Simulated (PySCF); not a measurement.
**CH$_{3}$ClGeO: EPR calculation**

The run: EPR calculation of CH$_{3}$ClGeO, multiplicity 3, SMILES C[O][Ge][Cl]. Method and program: UKS BHandHLYP, IGLO-III on C Cl O, def2-TZVP-core on Ge, pcH-1 on H, non-relativistic, mean-field spin-orbit, GIAO (PySCF 2.14.0).

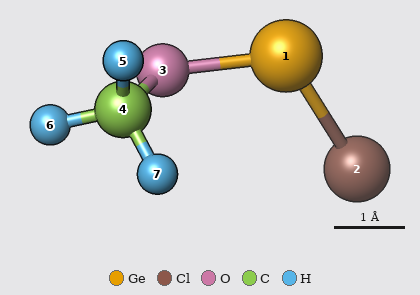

Figure 1. The structure as given in the input (ball-and-stick view, seen at a tilt; atoms are numbered from 1 in the order of the input). Sticks mark near contacts. Bond lengths as drawn: Cl–Ge 2.19 Å, C–H 1.10 Å, C–O 1.41 Å and Ge–O 1.80 Å.

### Input
```
{"job": {"kind": "epr", "xc": "BHandHLYP"}, "charge": 0, "multiplicity": 3}
Ge     1.567270     0.826257     0.620888
Cl     3.217040    -0.196453    -0.385580
O      0.000970     0.807010    -0.275703
C     -0.975586    -0.175563    -0.030208
H     -1.512738     0.003282     0.916736
H     -1.708361    -0.102699    -0.850926
H     -0.558119    -1.196488    -0.017720
```

The first line tells a small driver script what to run in PySCF; the rest is the geometry in Å.

Command:
```bash
OMP_NUM_THREADS=1 python <driver script> task.json out
```

### The program's output
```
UKS, coarse grid
  cycle   1  E = -2652.15012167  |g| = 1.14e+00
  cycle   2  E = -2652.02421248  |g| = 9.44e-01
  cycle   3  E = -2652.22690890  |g| = 3.88e-01
  cycle   4  E = -2652.27528919  |g| = 8.89e-02
  cycle   5  E = -2652.27733071  |g| = 2.11e-02
  cycle   6  E = -2652.27753736  |g| = 3.69e-03
  cycle   7  E = -2652.27755679  |g| = 1.69e-03
  cycle   8  E = -2652.27755975  |g| = 8.11e-04
UKS, final grid
  cycle   1  E = -2652.27758505  |g| = 7.51e-04
  cycle   2  E = -2652.27758522  |g| = 1.04e-03
  cycle   3  E = -2652.27758565  |g| = 2.01e-04
  cycle   4  E = -2652.27758576  |g| = 1.61e-04
  cycle   5  E = -2652.27758586  |g| = 4.51e-05
  cycle   6  E = -2652.27758587  |g| = 2.88e-05
E = -2652.27758587 Eh   <S^2> = 2.0104 (exact 2.0000)
g shifts (ppm)      1          2          3
  rmc          -222       -222       -222
  gc             45         27        -11
  oz_so      -21274      -5189       5849
  total      -21450      -5384       5617
hyperfine (MHz)  atom isotope    a_iso     a_fc   dipolar eigenvalues
    0  73Ge    -288.64    -293.10    -38.66      6.71     31.95
    1  35Cl      17.92      16.31    -28.15     -8.60     36.75
    2   17O     -31.09     -30.64    -42.08     18.10     23.98
    3   13C      14.41      14.42     -1.61     -1.49      3.10
    4    1H       4.16       4.16     -2.85     -1.52      4.37
    5    1H      18.74      18.75     -2.32     -1.06      3.38
    6    1H      -1.37      -1.38     -3.17     -0.98      4.16
zero-field splitting (cm-1)  D = 4.6551  E = 1.4212  (spin-spin -0.1491, spin-orbit 4.7952)
```

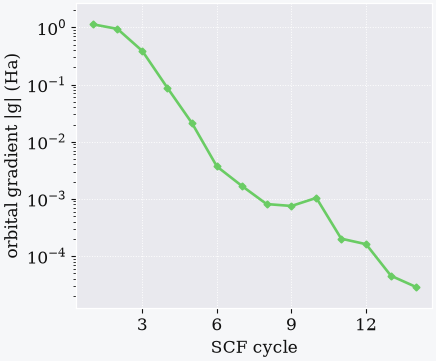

Figure 2. Convergence of the self-consistent field: orbital gradient |g| against the SCF cycle. All cycles printed in the log are drawn one after another.

### Results in brief

| quantity | value |
| --- | --- |
| outcome | converged |
| total energy | −2652.277586 hartree |
| ⟨S²⟩ | 2.010 |
| isotropic g | 1.9952 |
| hardware | 1 CPU thread, shared host |
| wall time | 99 s |
| peak memory | 0.78 GiB |

Hardware used: one thread of Arm Neoverse V2. The machine was shared with other jobs.
